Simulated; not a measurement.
## Molecular dynamics of TaH3SCl4O (part 1 of 3)

System: TaH3SCl4O.
Method: RKS PBE/def2-SVP.

It belongs to a series of runs on one base structure; here: dynamics from the highest image of the converged band. Figures and captions count atoms from 1; the log counts them from 0 in places.

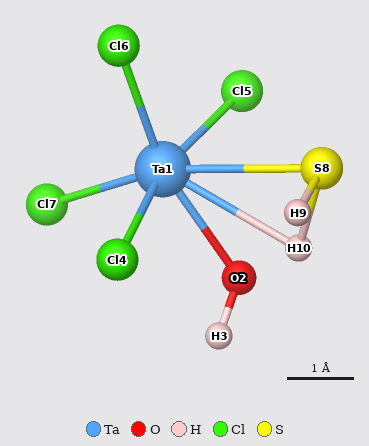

*The starting structure (ball-and-stick view, seen at a tilt; atoms are numbered from 1 in the order of the input). Sticks mark near contacts.*

### Input
```yaml
crystal:
  periodic: [false, false, false]
  atoms:
    - { symbol: Ta, position_ang: [-0.04392, 0.195708, 0.181472] }
    - { symbol: O, position_ang: [1.98866, -0.346005, 0.38805] }
    - { symbol: H, position_ang: [2.228238, -0.970289, 1.10255] }
    - { symbol: Cl, position_ang: [-0.17804, -0.261813, 2.502622] }
    - { symbol: Cl, position_ang: [0.548864, 0.96178, -1.941224] }
    - { symbol: Cl, position_ang: [-1.97851, 1.452155, 0.264158] }
    - { symbol: Cl, position_ang: [-0.725042, -1.911711, -0.478518] }
    - { symbol: S, position_ang: [1.499277, 2.322032, 0.879052] }
    - { symbol: H, position_ang: [1.351216, 2.19478, 2.228809] }
    - { symbol: H, position_ang: [2.209358, 0.888663, 0.714429] }
basis:
  gaussian: { orbitals: def2-SVP }
hamiltonian:
  xc: pbe
md:
  timestep: 0.5
  n_steps: 200
  ensemble: nve
  temperature: 100.0
  initial_velocities: maxwell_boltzmann
  seed: 8949
```

Hardware: 4 threads of Arm Neoverse V1, 24 GiB of memory available, shared host.

Launch command:
```bash
dft run input.yaml --threads 4 --pin off --max-ram 5120MiB --backend cpu --events-out ev --progress --plain --runs-dir out
```

### Output
```
Engine: dft, aarch64-unknown-linux-gnu
Functional definition: PBE
  parameter kappa = 0.804
  parameter beta = 0.06672455060314922
  exchange = pbe_x(kappa = kappa, mu = beta*pi^2/3)
  correlation = pbe_c(beta = beta)
1606 factors; their error is unknown
mean field evaluation 1: about -64528.5744 eV, gradient 5.6e1 eV
mean field evaluation 2: about -64349.3010 eV, gradient 2.4e2 eV
mean field evaluation 4: about -64532.7425 eV, gradient 2.8e1 eV
mean field evaluation 8: about -64534.6072 eV, gradient 3.5e-1 eV
mean field evaluation 16: about -64534.5179 eV, gradient 3.0e-3 eV
mean field -64534.51786537 eV, -2371.5997884851 hartree, gradient 2.7e-5 eV, S^2 0.000000; 0 other end points of the search recorded, 0 dependent functions left out
the calculation of the forces begins
reference -64534.51793057 eV, -2371.5997908809 hartree; 54, 54 occupied and 97, 97 virtual orbitals, 1606 factors
md step     0: t =     0.00 fs  T =   100.0 K  F+E_penalty+E_count = -64534.51786537 eV  E_kin = 0.103408 eV  conserved = -64534.41445737 eV  (34 SCF iters)
these checks for a lower state are left out or cut short: starts, cluster_reference, orbital_swaps, neighbouring_geometries, increment
1606 factors; their error is unknown
mean field -64534.51677506 eV, -2371.5997484167 hartree, gradient 2.1e-5 eV, S^2 0.000000; 0 other end points of the search recorded, 0 dependent functions left out
the calculation of the forces begins
reference -64534.51684025 eV, -2371.5997508124 hartree; 54, 54 occupied and 97, 97 virtual orbitals, 1606 factors
md step     1: t =     0.50 fs  T =    99.0 K  F+E_penalty+E_count = -64534.51677506 eV  E_kin = 0.102353 eV  conserved = -64534.41442234 eV  (34 SCF iters)
[... from here on the SCF iterations and repeated set-up lines of each step are left out, up to the last step ...]
md step     2: t =     1.00 fs  T =    96.2 K  F+E_penalty+E_count = -64534.51377328 eV  E_kin = 0.099429 eV  conserved = -64534.41434477 eV  (34 SCF iters)
md step     3: t =     1.50 fs  T =    92.6 K  F+E_penalty+E_count = -64534.51005350 eV  E_kin = 0.095795 eV  conserved = -64534.41425824 eV  (34 SCF iters)
md step     4: t =     2.00 fs  T =    89.7 K  F+E_penalty+E_count = -64534.50696227 eV  E_kin = 0.092767 eV  conserved = -64534.41419529 eV  (33 SCF iters)
md step     5: t =     2.50 fs  T =    88.3 K  F+E_penalty+E_count = -64534.50548443 eV  E_kin = 0.091308 eV  conserved = -64534.41417664 eV  (33 SCF iters)
md step     6: t =     3.00 fs  T =    88.7 K  F+E_penalty+E_count = -64534.50590510 eV  E_kin = 0.091697 eV  conserved = -64534.41420860 eV  (33 SCF iters)
md step     7: t =     3.50 fs  T =    90.4 K  F+E_penalty+E_count = -64534.50772353 eV  E_kin = 0.093445 eV  conserved = -64534.41427842 eV  (33 SCF iters)
md step     8: t =     4.00 fs  T =    92.3 K  F+E_penalty+E_count = -64534.50985160 eV  E_kin = 0.095492 eV  conserved = -64534.41435921 eV  (34 SCF iters)
md step     9: t =     4.50 fs  T =    93.4 K  F+E_penalty+E_count = -64534.51104476 eV  E_kin = 0.096629 eV  conserved = -64534.41441609 eV  (34 SCF iters)
md step    10: t =     5.00 fs  T =    92.9 K  F+E_penalty+E_count = -64534.51044622 eV  E_kin = 0.096026 eV  conserved = -64534.41442008 eV  (35 SCF iters)
md step    11: t =     5.50 fs  T =    90.6 K  F+E_penalty+E_count = -64534.50802706 eV  E_kin = 0.093663 eV  conserved = -64534.41436437 eV  (34 SCF iters)
md step    12: t =     6.00 fs  T =    87.4 K  F+E_penalty+E_count = -64534.50467555 eV  E_kin = 0.090402 eV  conserved = -64534.41427350 eV  (34 SCF iters)
md step    13: t =     6.50 fs  T =    84.7 K  F+E_penalty+E_count = -64534.50180549 eV  E_kin = 0.087610 eV  conserved = -64534.41419513 eV  (33 SCF iters)
md step    14: t =     7.00 fs  T =    83.6 K  F+E_penalty+E_count = -64534.50062694 eV  E_kin = 0.086455 eV  conserved = -64534.41417195 eV  (33 SCF iters)
md step    15: t =     7.50 fs  T =    84.4 K  F+E_penalty+E_count = -64534.50149866 eV  E_kin = 0.087284 eV  conserved = -64534.41421417 eV  (33 SCF iters)
md step    16: t =     8.00 fs  T =    86.5 K  F+E_penalty+E_count = -64534.50377967 eV  E_kin = 0.089488 eV  conserved = -64534.41429195 eV  (33 SCF iters)
md step    17: t =     8.50 fs  T =    88.9 K  F+E_penalty+E_count = -64534.50627467 eV  E_kin = 0.091917 eV  conserved = -64534.41435787 eV  (33 SCF iters)
md step    18: t =     9.00 fs  T =    90.5 K  F+E_penalty+E_count = -64534.50795373 eV  E_kin = 0.093577 eV  conserved = -64534.41437718 eV  (33 SCF iters)
md step    19: t =     9.50 fs  T =    91.0 K  F+E_penalty+E_count = -64534.50849457 eV  E_kin = 0.094150 eV  conserved = -64534.41434433 eV  (33 SCF iters)
md step    20: t =    10.00 fs  T =    91.0 K  F+E_penalty+E_count = -64534.50838605 eV  E_kin = 0.094106 eV  conserved = -64534.41427975 eV  (35 SCF iters)
md step    21: t =    10.50 fs  T =    91.3 K  F+E_penalty+E_count = -64534.50862727 eV  E_kin = 0.094412 eV  conserved = -64534.41421530 eV  (33 SCF iters)
md step    22: t =    11.00 fs  T =    92.9 K  F+E_penalty+E_count = -64534.51023531 eV  E_kin = 0.096055 eV  conserved = -64534.41418027 eV  (33 SCF iters)
md step    23: t =    11.50 fs  T =    96.3 K  F+E_penalty+E_count = -64534.51378546 eV  E_kin = 0.099594 eV  conserved = -64534.41419159 eV  (33 SCF iters)
md step    24: t =    12.00 fs  T =   101.4 K  F+E_penalty+E_count = -64534.51913662 eV  E_kin = 0.104886 eV  conserved = -64534.41425096 eV  (33 SCF iters)
md step    25: t =    12.50 fs  T =   107.4 K  F+E_penalty+E_count = -64534.52540689 eV  E_kin = 0.111063 eV  conserved = -64534.41434418 eV  (34 SCF iters)
md step    26: t =    13.00 fs  T =   112.9 K  F+E_penalty+E_count = -64534.53120733 eV  E_kin = 0.116764 eV  conserved = -64534.41444339 eV  (33 SCF iters)
md step    27: t =    13.50 fs  T =   116.6 K  F+E_penalty+E_count = -64534.53508778 eV  E_kin = 0.120574 eV  conserved = -64534.41451384 eV  (33 SCF iters)
md step    28: t =    14.00 fs  T =   117.5 K  F+E_penalty+E_count = -64534.53607885 eV  E_kin = 0.121552 eV  conserved = -64534.41452645 eV  (33 SCF iters)
md step    29: t =    14.50 fs  T =   115.7 K  F+E_penalty+E_count = -64534.53413283 eV  E_kin = 0.119661 eV  conserved = -64534.41447230 eV  (33 SCF iters)
md step    30: t =    15.00 fs  T =   112.0 K  F+E_penalty+E_count = -64534.53023500 eV  E_kin = 0.115862 eV  conserved = -64534.41437296 eV  (33 SCF iters)
md step    31: t =    15.50 fs  T =   108.1 K  F+E_penalty+E_count = -64534.52604964 eV  E_kin = 0.111776 eV  conserved = -64534.41427375 eV  (33 SCF iters)
md step    32: t =    16.00 fs  T =   105.4 K  F+E_penalty+E_count = -64534.52321534 eV  E_kin = 0.108996 eV  conserved = -64534.41421884 eV  (33 SCF iters)
md step    33: t =    16.50 fs  T =   104.9 K  F+E_penalty+E_count = -64534.52265976 eV  E_kin = 0.108434 eV  conserved = -64534.41422620 eV  (33 SCF iters)
md step    34: t =    17.00 fs  T =   106.4 K  F+E_penalty+E_count = -64534.52431813 eV  E_kin = 0.110038 eV  conserved = -64534.41428027 eV  (32 SCF iters)
md step    35: t =    17.50 fs  T =   109.3 K  F+E_penalty+E_count = -64534.52736534 eV  E_kin = 0.113018 eV  conserved = -64534.41434774 eV  (33 SCF iters)
md step    36: t =    18.00 fs  T =   112.5 K  F+E_penalty+E_count = -64534.53073120 eV  E_kin = 0.116331 eV  conserved = -64534.41439995 eV  (33 SCF iters)
md step    37: t =    18.50 fs  T =   115.2 K  F+E_penalty+E_count = -64534.53356419 eV  E_kin = 0.119141 eV  conserved = -64534.41442368 eV  (33 SCF iters)
md step    38: t =    19.00 fs  T =   117.1 K  F+E_penalty+E_count = -64534.53546060 eV  E_kin = 0.121041 eV  conserved = -64534.41441926 eV  (34 SCF iters)
md step    39: t =    19.50 fs  T =   118.1 K  F+E_penalty+E_count = -64534.53646942 eV  E_kin = 0.122074 eV  conserved = -64534.41439511 eV  (34 SCF iters)
md step    40: t =    20.00 fs  T =   118.6 K  F+E_penalty+E_count = -64534.53695877 eV  E_kin = 0.122595 eV  conserved = -64534.41436330 eV  (35 SCF iters)
md step    41: t =    20.50 fs  T =   119.0 K  F+E_penalty+E_count = -64534.53741877 eV  E_kin = 0.123083 eV  conserved = -64534.41433615 eV  (34 SCF iters)
md step    42: t =    21.00 fs  T =   119.9 K  F+E_penalty+E_count = -64534.53825874 eV  E_kin = 0.123935 eV  conserved = -64534.41432411 eV  (32 SCF iters)
md step    43: t =    21.50 fs  T =   121.2 K  F+E_penalty+E_count = -64534.53965650 eV  E_kin = 0.125328 eV  conserved = -64534.41432875 eV  (32 SCF iters)
md step    44: t =    22.00 fs  T =   123.0 K  F+E_penalty+E_count = -64534.54153755 eV  E_kin = 0.127196 eV  conserved = -64534.41434173 eV  (32 SCF iters)
md step    45: t =    22.50 fs  T =   125.1 K  F+E_penalty+E_count = -64534.54371579 eV  E_kin = 0.129370 eV  conserved = -64534.41434596 eV  (34 SCF iters)
md step    46: t =    23.00 fs  T =   127.5 K  F+E_penalty+E_count = -64534.54615914 eV  E_kin = 0.131834 eV  conserved = -64534.41432470 eV  (34 SCF iters)
md step    47: t =    23.50 fs  T =   130.5 K  F+E_penalty+E_count = -64534.54923397 eV  E_kin = 0.134959 eV  conserved = -64534.41427523 eV  (34 SCF iters)
md step    48: t =    24.00 fs  T =   134.9 K  F+E_penalty+E_count = -64534.55372311 eV  E_kin = 0.139503 eV  conserved = -64534.41421971 eV  (33 SCF iters)
md step    49: t =    24.50 fs  T =   141.5 K  F+E_penalty+E_count = -64534.56047584 eV  E_kin = 0.146277 eV  conserved = -64534.41419909 eV  (33 SCF iters)
md step    50: t =    25.00 fs  T =   150.4 K  F+E_penalty+E_count = -64534.56978350 eV  E_kin = 0.155534 eV  conserved = -64534.41424997 eV  (33 SCF iters)
md step    51: t =    25.50 fs  T =   161.0 K  F+E_penalty+E_count = -64534.58083765 eV  E_kin = 0.166461 eV  conserved = -64534.41437638 eV  (33 SCF iters)
md step    52: t =    26.00 fs  T =   171.3 K  F+E_penalty+E_count = -64534.59169238 eV  E_kin = 0.177154 eV  conserved = -64534.41453804 eV  (33 SCF iters)
md step    53: t =    26.50 fs  T =   179.1 K  F+E_penalty+E_count = -64534.59989259 eV  E_kin = 0.185225 eV  conserved = -64534.41466710 eV  (33 SCF iters)
md step    54: t =    27.00 fs  T =   182.6 K  F+E_penalty+E_count = -64534.60351089 eV  E_kin = 0.188808 eV  conserved = -64534.41470246 eV  (33 SCF iters)
md step    55: t =    27.50 fs  T =   181.3 K  F+E_penalty+E_count = -64534.60208146 eV  E_kin = 0.187462 eV  conserved = -64534.41461904 eV  (32 SCF iters)
md step    56: t =    28.00 fs  T =   176.5 K  F+E_penalty+E_count = -64534.59697484 eV  E_kin = 0.182534 eV  conserved = -64534.41444114 eV  (33 SCF iters)
md step    57: t =    28.50 fs  T =   170.9 K  F+E_penalty+E_count = -64534.59100902 eV  E_kin = 0.176774 eV  conserved = -64534.41423525 eV  (32 SCF iters)
md step    58: t =    29.00 fs  T =   167.6 K  F+E_penalty+E_count = -64534.58740755 eV  E_kin = 0.173322 eV  conserved = -64534.41408535 eV  (32 SCF iters)
md step    59: t =    29.50 fs  T =   168.7 K  F+E_penalty+E_count = -64534.58850280 eV  E_kin = 0.174447 eV  conserved = -64534.41405543 eV  (32 SCF iters)
md step    60: t =    30.00 fs  T =   174.7 K  F+E_penalty+E_count = -64534.59475985 eV  E_kin = 0.180602 eV  conserved = -64534.41415748 eV  (34 SCF iters)
md step    61: t =    30.50 fs  T =   184.0 K  F+E_penalty+E_count = -64534.60460173 eV  E_kin = 0.190258 eV  conserved = -64534.41434330 eV  (32 SCF iters)
md step    62: t =    31.00 fs  T =   194.0 K  F+E_penalty+E_count = -64534.61513867 eV  E_kin = 0.200608 eV  conserved = -64534.41453046 eV  (33 SCF iters)
md step    63: t =    31.50 fs  T =   201.9 K  F+E_penalty+E_count = -64534.62343999 eV  E_kin = 0.208800 eV  conserved = -64534.41464024 eV  (32 SCF iters)
md step    64: t =    32.00 fs  T =   206.1 K  F+E_penalty+E_count = -64534.62776444 eV  E_kin = 0.213135 eV  conserved = -64534.41462960 eV  (32 SCF iters)
md step    65: t =    32.50 fs  T =   206.7 K  F+E_penalty+E_count = -64534.62823391 eV  E_kin = 0.213726 eV  conserved = -64534.41450833 eV  (32 SCF iters)
md step    66: t =    33.00 fs  T =   205.4 K  F+E_penalty+E_count = -64534.62668690 eV  E_kin = 0.212352 eV  conserved = -64534.41433447 eV  (32 SCF iters)
md step    67: t =    33.50 fs  T =   204.6 K  F+E_penalty+E_count = -64534.62578779 eV  E_kin = 0.211601 eV  conserved = -64534.41418698 eV  (33 SCF iters)
md step    68: t =    34.00 fs  T =   206.6 K  F+E_penalty+E_count = -64534.62781484 eV  E_kin = 0.213689 eV  conserved = -64534.41412572 eV  (32 SCF iters)
md step    69: t =    34.50 fs  T =   212.3 K  F+E_penalty+E_count = -64534.63373697 eV  E_kin = 0.219575 eV  conserved = -64534.41416181 eV  (32 SCF iters)
md step    70: t =    35.00 fs  T =   221.2 K  F+E_penalty+E_count = -64534.64302505 eV  E_kin = 0.228765 eV  conserved = -64534.41426027 eV  (33 SCF iters)
md step    71: t =    35.50 fs  T =   231.9 K  F+E_penalty+E_count = -64534.65416784 eV  E_kin = 0.239798 eV  conserved = -64534.41436946 eV  (32 SCF iters)
md step    72: t =    36.00 fs  T =   242.7 K  F+E_penalty+E_count = -64534.66545338 eV  E_kin = 0.250999 eV  conserved = -64534.41445393 eV  (33 SCF iters)
md step    73: t =    36.50 fs  T =   252.4 K  F+E_penalty+E_count = -64534.67553475 eV  E_kin = 0.261030 eV  conserved = -64534.41450506 eV  (33 SCF iters)
md step    74: t =    37.00 fs  T =   260.2 K  F+E_penalty+E_count = -64534.68359744 eV  E_kin = 0.269066 eV  conserved = -64534.41453174 eV  (32 SCF iters)
md step    75: t =    37.50 fs  T =   265.7 K  F+E_penalty+E_count = -64534.68925441 eV  E_kin = 0.274712 eV  conserved = -64534.41454254 eV  (33 SCF iters)
md step    76: t =    38.00 fs  T =   268.7 K  F+E_penalty+E_count = -64534.69241562 eV  E_kin = 0.277879 eV  conserved = -64534.41453633 eV  (31 SCF iters)
md step    77: t =    38.50 fs  T =   269.6 K  F+E_penalty+E_count = -64534.69327973 eV  E_kin = 0.278773 eV  conserved = -64534.41450692 eV  (32 SCF iters)
md step    78: t =    39.00 fs  T =   268.8 K  F+E_penalty+E_count = -64534.69240451 eV  E_kin = 0.277951 eV  conserved = -64534.41445343 eV  (31 SCF iters)
md step    79: t =    39.50 fs  T =   267.2 K  F+E_penalty+E_count = -64534.69069083 eV  E_kin = 0.276300 eV  conserved = -64534.41439065 eV  (32 SCF iters)
md step    80: t =    40.00 fs  T =   265.7 K  F+E_penalty+E_count = -64534.68914650 eV  E_kin = 0.274802 eV  conserved = -64534.41434454 eV  (31 SCF iters)
md step    81: t =    40.50 fs  T =   265.1 K  F+E_penalty+E_count = -64534.68851005 eV  E_kin = 0.274178 eV  conserved = -64534.41433192 eV  (31 SCF iters)
md step    82: t =    41.00 fs  T =   265.6 K  F+E_penalty+E_count = -64534.68901628 eV  E_kin = 0.274672 eV  conserved = -64534.41434465 eV  (32 SCF iters)
md step    83: t =    41.50 fs  T =   267.1 K  F+E_penalty+E_count = -64534.69051326 eV  E_kin = 0.276155 eV  conserved = -64534.41435860 eV  (32 SCF iters)
md step    84: t =    42.00 fs  T =   269.3 K  F+E_penalty+E_count = -64534.69280150 eV  E_kin = 0.278442 eV  conserved = -64534.41435961 eV  (32 SCF iters)
md step    85: t =    42.50 fs  T =   272.2 K  F+E_penalty+E_count = -64534.69582877 eV  E_kin = 0.281471 eV  conserved = -64534.41435788 eV  (32 SCF iters)
md step    86: t =    43.00 fs  T =   275.8 K  F+E_penalty+E_count = -64534.69954843 eV  E_kin = 0.285175 eV  conserved = -64534.41437339 eV  (32 SCF iters)
md step    87: t =    43.50 fs  T =   279.7 K  F+E_penalty+E_count = -64534.70365558 eV  E_kin = 0.289248 eV  conserved = -64534.41440741 eV  (33 SCF iters)
md step    88: t =    44.00 fs  T =   283.5 K  F+E_penalty+E_count = -64534.70758041 eV  E_kin = 0.293143 eV  conserved = -64534.41443749 eV  (32 SCF iters)
md step    89: t =    44.50 fs  T =   286.6 K  F+E_penalty+E_count = -64534.71083062 eV  E_kin = 0.296396 eV  conserved = -64534.41443473 eV  (33 SCF iters)
md step    90: t =    45.00 fs  T =   289.2 K  F+E_penalty+E_count = -64534.71342147 eV  E_kin = 0.299033 eV  conserved = -64534.41438888 eV  (33 SCF iters)
```

Timing: the PBE/def2-SVP dynamics run behind this (10 atoms in its input) took 10 min of wall time on 4 threads of Arm Neoverse V1. The machine was shared, so the time is rough. The program was a development build.
